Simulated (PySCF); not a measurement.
# Cu···HMg: magnetic exchange

What do calculations give for the magnetic exchange of Cu···HMg?

Computed with PySCF 2.14.0 and routines of our own; the level stands in each step. Atoms count from 0.

## Step 1: The system as given

3 atoms, charge 0, high-spin multiplicity 3; geometry from: GFN2-xTB fragments, placed rigidly.

The system (radical pair): Cu···HMg. The radical centres are 7.10 Å apart; the spin sites are atom 0 (1 unpaired) and atoms 1, 2 (1 unpaired).

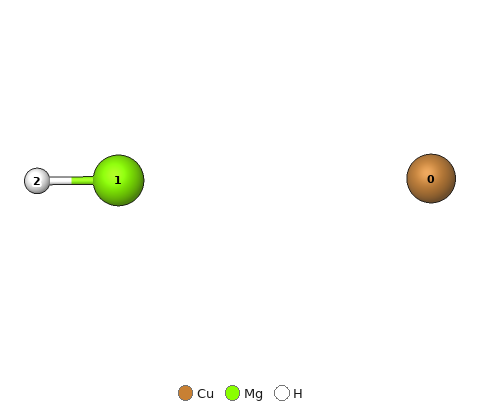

The starting geometry (copper orange, magnesium green, hydrogen white); sticks join atoms by distance alone.

## Step 2: Magnetic exchange: CASSCF and SC-NEVPT2/def2-TZVP (2,2)

Job settings and geometry (Å):

```
{"job": {"kind": "cas", "basis": "def2-TZVP", "active": "magnetic", "zfs": true}, "charge": 0, "high_spin_multiplicity": 3, "spin_sites": [[[0], 1], [[1, 2], 1]]}
Cu     0.000000    -0.000000    -5.346600
Mg     0.000000    -0.000000     1.751400
H     -0.000000     0.000000     3.595300
```

With the program's defaults for keys left out, this is: CASSCF and SC-NEVPT2/def2-TZVP spin states, gas phase.

On the command line:

```sh
$ OMP_NUM_THREADS=1 python exch_run.py task.json out
```

The driver reads the jobs from task.json and runs them one after another.

The log of the run:

```text
start orbitals: natural orbitals of the high-spin HF determinant (converged)
active space: 2 electrons in 2 orbitals, 20 closed; orbitals optimised for multiplicities 3 1
macro   0  E = -1839.0681110197  dE =  0.000e+00  |g| = 2.100e-02
macro   1  E = -1839.0684217647  dE = -3.107e-04  |g| = 1.130e-02
macro   2  E = -1839.0685716441  dE = -1.499e-04  |g| = 6.497e-03
macro   3  E = -1839.0685762678  dE = -4.624e-06  |g| = 7.263e-03
macro   4  E = -1839.0685781588  dE = -1.891e-06  |g| = 2.569e-03
macro   5  E = -1839.0685784345  dE = -2.756e-07  |g| = 2.086e-04
macro   6  E = -1839.0685784465  dE = -1.205e-08  |g| = 7.692e-05
CASSCF converged, mean energy = -1839.0685784465
2S+1 = 3  root 0  E(CAS) = -1839.06854306  E(NEVPT2) = -1839.92074896  occupations 1.000 1.000
2S+1 = 1  root 0  E(CAS) = -1839.06861383  E(NEVPT2) = -1839.92080782  occupations 1.054 0.946
2S+1 = 1  root 1  E(CAS) = -1838.87269124  E(NEVPT2) = -1839.75464926  occupations 2.000 0.000
2S+1 = 1  root 2  E(CAS) = -1838.85545007  E(NEVPT2) = -1839.76596197  occupations 2.000 0.000
D(spin-spin) = -0.0103 cm-1, E/D = 0.000
D(spin-orbit) = -0.0000 cm-1, D(total) = -0.0103 cm-1, E/D = 0.000
```

Run time: 3.8 s. Hardware: 1 thread of Arm Neoverse N1, shared host.

From this job:

```
                   quantity         value
                 J (CASSCF)       -8 cm⁻¹
                 J (NEVPT2)       -6 cm⁻¹
low less high spin (NEVPT2)  0.0 kcal/mol
         diradical index y0          0.95
               zero-field D   -0.010 cm⁻¹
```

Mulliken spin populations of the high-spin state:

```csv
atom,value (e)
Cu0,1.00
Mg1,0.95
H2,0.05
```

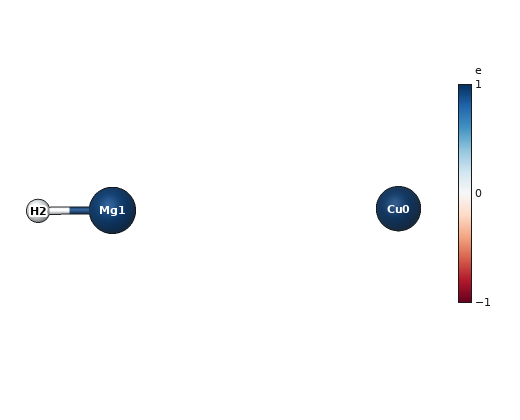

Mulliken spin populations of the high-spin state, as colours on the atoms.

Orbitals, density, ELF and potential are computed afterwards from the orbital file.

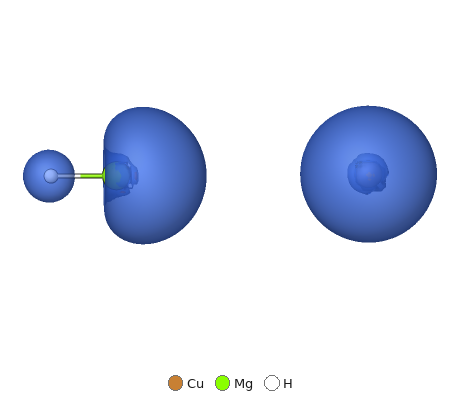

Spin density at ±0.01 e/Å³ (alpha excess blue, beta excess red).

## Step 3: Magnetic exchange: HF/def2-TZVP

Job settings and geometry (Å):

```
{"job": {"kind": "bs", "xc": "HF", "basis": "def2-TZVP", "rks": true}, "charge": 0, "high_spin_multiplicity": 3, "spin_sites": [[[0], 1], [[1, 2], 1]]}
Cu     0.000000    -0.000000    -5.346600
Mg     0.000000    -0.000000     1.751400
H     -0.000000     0.000000     3.595300
```

With the program's defaults for keys left out, this is: HF/def2-TZVP high-spin, broken-symmetry and restricted single points, gas phase.

The log of the run:

```text
high-spin state, multiplicity 3
final grid: 29944 points
cycle   1  E = -1838.9942895765  dE = -4.889e-01  |g| = 6.044e-01  |ddm| = 1.012e+00
cycle   2  E = -1838.9744948766  dE =  1.979e-02  |g| = 8.070e-01  |ddm| = 4.658e-01
cycle   3  E = -1839.0656873077  dE = -9.119e-02  |g| = 4.136e-02  |ddm| = 1.858e-01
cycle   4  E = -1839.0690532337  dE = -3.366e-03  |g| = 1.705e-02  |ddm| = 1.121e-01
cycle   5  E = -1839.0700909224  dE = -1.038e-03  |g| = 6.840e-03  |ddm| = 6.858e-02
cycle   6  E = -1839.0702874920  dE = -1.966e-04  |g| = 4.530e-03  |ddm| = 2.234e-02
cycle   7  E = -1839.0703928747  dE = -1.054e-04  |g| = 2.488e-03  |ddm| = 1.967e-02
cycle   8  E = -1839.0704362874  dE = -4.341e-05  |g| = 5.969e-04  |ddm| = 1.988e-02
cycle   9  E = -1839.0704381296  dE = -1.842e-06  |g| = 1.612e-04  |ddm| = 4.524e-03
cycle  10  E = -1839.0704382381  dE = -1.085e-07  |g| = 4.428e-05  |ddm| = 1.175e-03
cycle  11  E = -1839.0704382416  dE = -3.544e-09  |g| = 1.691e-05  |ddm| = 1.941e-04
converged SCF energy = -1839.0704382416

broken-symmetry state, M_S = 0, start: spins of the second site flipped
final grid: 29944 points
cycle   1  E = -1839.0697057545  dE = -1.665e-03  |g| = 1.605e-02  |ddm| = 4.977e-02
cycle   2  E = -1839.0701197531  dE = -4.140e-04  |g| = 9.860e-03  |ddm| = 2.410e-02
cycle   3  E = -1839.0703712007  dE = -2.514e-04  |g| = 5.635e-03  |ddm| = 2.972e-02
cycle   4  E = -1839.0704063893  dE = -3.519e-05  |g| = 3.262e-03  |ddm| = 7.637e-03
cycle   5  E = -1839.0704479127  dE = -4.152e-05  |g| = 1.630e-03  |ddm| = 1.321e-02
cycle   6  E = -1839.0704673029  dE = -1.939e-05  |g| = 5.490e-04  |ddm| = 1.221e-02
cycle   7  E = -1839.0704686742  dE = -1.371e-06  |g| = 1.517e-04  |ddm| = 3.782e-03
cycle   8  E = -1839.0704687116  dE = -3.743e-08  |g| = 4.012e-05  |ddm| = 5.744e-04
cycle   9  E = -1839.0704687151  dE = -3.526e-09  |g| = 9.203e-06  |ddm| = 1.659e-04
converged SCF energy = -1839.0704687151

<S^2> high spin = 2.0170, broken symmetry = 1.0163
E(HS) - E(BS) = 6.69 cm-1
J_noodleman = -6.69 cm-1
J_unprojected = -3.34 cm-1
J_yamaguchi = -6.68 cm-1

restricted closed-shell singlet
final grid: 29944 points
cycle   1  E = -1838.8369051220  dE =  4.141e-02  |g| = 3.895e-01  |ddm| = 2.022e+00
cycle   2  E = -1838.8133073692  dE =  2.360e-02  |g| = 7.689e-01  |ddm| = 2.109e+00
cycle   3  E = -1838.8994803835  dE = -8.617e-02  |g| = 1.944e-01  |ddm| = 5.590e-01
cycle   4  E = -1838.9749212433  dE = -7.544e-02  |g| = 6.572e-02  |ddm| = 1.271e+00
cycle   5  E = -1838.9804825115  dE = -5.561e-03  |g| = 2.555e-02  |ddm| = 1.970e-01
cycle   6  E = -1838.9810784359  dE = -5.959e-04  |g| = 5.208e-03  |ddm| = 8.232e-02
cycle   7  E = -1838.9811051336  dE = -2.670e-05  |g| = 1.208e-03  |ddm| = 1.573e-02
cycle   8  E = -1838.9811064856  dE = -1.352e-06  |g| = 3.914e-04  |ddm| = 3.176e-03
cycle   9  E = -1838.9811066568  dE = -1.711e-07  |g| = 8.126e-05  |ddm| = 1.257e-03
cycle  10  E = -1838.9811066640  dE = -7.230e-09  |g| = 2.591e-05  |ddm| = 3.662e-04
converged SCF energy = -1838.9811066640
```

Wall time 1.4 s (1 thread of Arm Neoverse N1, shared host).

Key values:

| quantity | value |
| --- | --- |
| J (Yamaguchi) | -7 cm⁻¹ |
| low less high spin, projected | 0.0 kcal/mol |
| closed shell less high spin (no spin gap: the broken-symmetry state lies far lower) | 56.1 kcal/mol |

## Step 4: Magnetic exchange: PBE0/def2-TZVP

Job settings and geometry (Å):

```
{"job": {"kind": "bs", "xc": "PBE0", "grid": 1, "basis": "def2-TZVP", "rks": true}, "charge": 0, "high_spin_multiplicity": 3, "spin_sites": [[[0], 1], [[1, 2], 1]]}
Cu     0.000000    -0.000000    -5.346600
Mg     0.000000    -0.000000     1.751400
H     -0.000000     0.000000     3.595300
```

Method: PBE0/def2-TZVP high-spin, broken-symmetry and restricted single points, gas phase.

The log of the run:

```text
high-spin state, multiplicity 3
final grid: 16144 points
cycle   1  E = -1840.7381091934  dE = -2.217e-03  |g| = 3.326e-01  |ddm| = 3.035e-01
cycle   2  E = -1840.6568694967  dE =  8.124e-02  |g| = 8.114e-01  |ddm| = 3.602e-01
cycle   3  E = -1840.7562922942  dE = -9.942e-02  |g| = 2.510e-02  |ddm| = 2.021e-01
cycle   4  E = -1840.7564429824  dE = -1.507e-04  |g| = 4.690e-03  |ddm| = 1.209e-02
cycle   5  E = -1840.7564484436  dE = -5.461e-06  |g| = 1.604e-03  |ddm| = 4.162e-03
cycle   6  E = -1840.7564495281  dE = -1.085e-06  |g| = 3.478e-04  |ddm| = 2.143e-03
cycle   7  E = -1840.7564496936  dE = -1.655e-07  |g| = 5.492e-05  |ddm| = 9.829e-04
cycle   8  E = -1840.7564497026  dE = -8.945e-09  |g| = 4.585e-05  |ddm| = 2.524e-04
converged SCF energy = -1840.7564497026

broken-symmetry state, M_S = 0, start: spins of the second site flipped
final grid: 16144 points
cycle   1  E = -1840.7562767887  dE = -1.225e-03  |g| = 9.236e-03  |ddm| = 5.952e-02
cycle   2  E = -1840.7564186310  dE = -1.418e-04  |g| = 7.657e-03  |ddm| = 2.177e-02
cycle   3  E = -1840.7564355535  dE = -1.692e-05  |g| = 8.415e-03  |ddm| = 6.406e-03
cycle   4  E = -1840.7564595049  dE = -2.395e-05  |g| = 9.856e-04  |ddm| = 8.894e-03
cycle   5  E = -1840.7564614705  dE = -1.966e-06  |g| = 3.771e-04  |ddm| = 2.809e-03
cycle   6  E = -1840.7564619354  dE = -4.649e-07  |g| = 1.182e-04  |ddm| = 1.695e-03
cycle   7  E = -1840.7564619672  dE = -3.179e-08  |g| = 2.780e-05  |ddm| = 5.101e-04
cycle   8  E = -1840.7564619679  dE = -7.321e-10  |g| = 5.539e-06  |ddm| = 7.630e-05
converged SCF energy = -1840.7564619679

<S^2> high spin = 2.0083, broken symmetry = 1.0071
E(HS) - E(BS) = 2.69 cm-1
J_noodleman = -2.69 cm-1
J_unprojected = -1.35 cm-1
J_yamaguchi = -2.69 cm-1

restricted closed-shell singlet
final grid: 16144 points
cycle   1  E = -1786.5889094932  dE =  5.399e+01  |g| = 7.629e+00  |ddm| = 1.484e+01
cycle   2  E = -1695.6483608997  dE =  9.094e+01  |g| = 1.558e+01  |ddm| = 2.326e+01
cycle   3  E = -1784.8344768862  dE = -8.919e+01  |g| = 1.449e+01  |ddm| = 9.706e+00
cycle   4  E = -1758.5026464677  dE =  2.633e+01  |g| = 1.577e+01  |ddm| = 2.601e+00
cycle   5  E = -1758.6334817294  dE = -1.308e-01  |g| = 1.576e+01  |ddm| = 2.568e+00
cycle   6  E = -1758.9068898865  dE = -2.734e-01  |g| = 1.574e+01  |ddm| = 9.920e-02
cycle   7  E = -1821.8807992584  dE = -6.297e+01  |g| = 1.234e+01  |ddm| = 6.561e+00
cycle   8  E = -1758.6417728105  dE =  6.324e+01  |g| = 1.589e+01  |ddm| = 6.484e+00
cycle   9  E = -1759.8930003729  dE = -1.251e+00  |g| = 1.577e+01  |ddm| = 4.019e-01
cycle  10  E = -1593.3888345387  dE =  1.665e+02  |g| = 1.141e+01  |ddm| = 1.559e+01
cycle  11  E = -1757.2051969481  dE = -1.638e+02  |g| = 1.623e+01  |ddm| = 1.567e+01
cycle  12  E = -1757.5114797859  dE = -3.063e-01  |g| = 1.620e+01  |ddm| = 4.523e-01
cycle  13  E = -1757.7402376992  dE = -2.288e-01  |g| = 1.619e+01  |ddm| = 6.540e-01
cycle  14  E = -1754.9618065948  dE =  2.778e+00  |g| = 1.631e+01  |ddm| = 2.692e+00
cycle  15  E = -1718.0846165608  dE =  3.688e+01  |g| = 1.726e+01  |ddm| = 2.273e+00
cycle  16  E = -1700.2514746707  dE =  1.783e+01  |g| = 1.641e+01  |ddm| = 6.209e+00
cycle  17  E = -1785.8689390899  dE = -8.562e+01  |g| = 1.475e+01  |ddm| = 8.835e+00
cycle  18  E = -1765.4857779371  dE =  2.038e+01  |g| = 1.499e+01  |ddm| = 2.913e+00
cycle  19  E = -1574.6934838679  dE =  1.908e+02  |g| = 1.631e+01  |ddm| = 1.677e+01
cycle  20  E = -1836.7804727054  dE = -2.621e+02  |g| = 3.706e+00  |ddm| = 1.325e+01
cycle  21  E = -1782.6680665974  dE =  5.411e+01  |g| = 8.501e+00  |ddm| = 1.405e+01
cycle  22  E = -1837.6868863423  dE = -5.502e+01  |g| = 5.811e+00  |ddm| = 1.404e+01
cycle  23  E = -1833.5277497611  dE =  4.159e+00  |g| = 7.046e+00  |ddm| = 2.454e+00
cycle  24  E = -1834.6837728554  dE = -1.156e+00  |g| = 6.027e+00  |ddm| = 5.899e-01
cycle  25  E = -1839.7563632381  dE = -5.073e+00  |g| = 3.131e+00  |ddm| = 5.151e+00
cycle  26  E = -1837.1176919285  dE =  2.639e+00  |g| = 2.876e+00  |ddm| = 4.659e+00
cycle  27  E = -1829.7717149120  dE =  7.346e+00  |g| = 5.070e+00  |ddm| = 5.280e+00
cycle  28  E = -1840.5014112189  dE = -1.073e+01  |g| = 3.958e-01  |ddm| = 2.726e+00
cycle  29  E = -1840.5203609910  dE = -1.895e-02  |g| = 3.346e-01  |ddm| = 2.522e+00
cycle  30  E = -1840.5678246107  dE = -4.746e-02  |g| = 2.242e-01  |ddm| = 4.140e-01
cycle  31  E = -1840.5329526806  dE =  3.487e-02  |g| = 2.773e-01  |ddm| = 2.170e+00
cycle  32  E = -1840.5541263266  dE = -2.117e-02  |g| = 2.462e-01  |ddm| = 2.316e-01
cycle  33  E = -1840.5652670616  dE = -1.114e-02  |g| = 2.410e-01  |ddm| = 9.465e-02
cycle  34  E = -1840.5541144359  dE =  1.115e-02  |g| = 2.464e-01  |ddm| = 9.191e-02
cycle  35  E = -1840.5365301333  dE =  1.758e-02  |g| = 2.591e-01  |ddm| = 1.871e-01
SCF not converged, last energy = -1840.5365301333
restart with level shift 0.3
final grid: 16144 points
cycle   1  E = -1840.6739483719  dE = -9.645e-02  |g| = 4.891e-01  |ddm| = 1.254e+00
cycle   2  E = -1840.6547644607  dE =  1.918e-02  |g| = 9.451e-01  |ddm| = 4.332e-01
cycle   3  E = -1840.7123594906  dE = -5.760e-02  |g| = 2.372e-01  |ddm| = 2.753e-01
cycle   4  E = -1840.7180826436  dE = -5.723e-03  |g| = 7.198e-02  |ddm| = 1.834e-01
cycle   5  E = -1840.7187811094  dE = -6.985e-04  |g| = 2.363e-02  |ddm| = 8.550e-02
cycle   6  E = -1840.7190857494  dE = -3.046e-04  |g| = 1.403e-02  |ddm| = 6.104e-02
cycle   7  E = -1840.7192218819  dE = -1.361e-04  |g| = 1.003e-02  |ddm| = 3.917e-02
cycle   8  E = -1840.7192535901  dE = -3.171e-05  |g| = 7.350e-03  |ddm| = 1.874e-02
cycle   9  E = -1840.7192710666  dE = -1.748e-05  |g| = 6.403e-03  |ddm| = 1.098e-02
cycle  10  E = -1840.7192981301  dE = -2.706e-05  |g| = 4.335e-03  |ddm| = 1.083e-02
...
cycle  46  E = -1840.7193216474  dE = -7.250e-09  |g| = 1.805e-04  |ddm| = 4.691e-05
cycle  47  E = -1840.7193216529  dE = -5.502e-09  |g| = 1.668e-04  |ddm| = 4.029e-05
cycle  48  E = -1840.7193216572  dE = -4.240e-09  |g| = 1.561e-04  |ddm| = 3.412e-05
cycle  49  E = -1840.7193216609  dE = -3.721e-09  |g| = 1.461e-04  |ddm| = 3.120e-05
cycle  50  E = -1840.7193216642  dE = -3.305e-09  |g| = 1.370e-04  |ddm| = 3.063e-05
cycle  51  E = -1840.7193216670  dE = -2.809e-09  |g| = 1.285e-04  |ddm| = 2.786e-05
cycle  52  E = -1840.7193216696  dE = -2.638e-09  |g| = 1.198e-04  |ddm| = 2.783e-05
cycle  53  E = -1840.7193216719  dE = -2.221e-09  |g| = 1.103e-04  |ddm| = 2.420e-05
cycle  54  E = -1840.7193216742  dE = -2.288e-09  |g| = 1.031e-04  |ddm| = 3.286e-05
cycle  55  E = -1840.7193216761  dE = -1.923e-09  |g| = 9.537e-05  |ddm| = 2.602e-05
level shift removed, Fock matrix diagonalised once more
converged SCF energy = -1840.7193216761
```

It took 10 s on 1 thread of Arm Neoverse N1, shared host.

Key values:

| quantity | value |
| --- | --- |
| J (Yamaguchi) | -3 cm⁻¹ |
| low less high spin, projected | 0.0 kcal/mol |
| closed shell less high spin (no spin gap: the broken-symmetry state lies far lower) | 23.3 kcal/mol |

(Continued in part 2 of 2.)
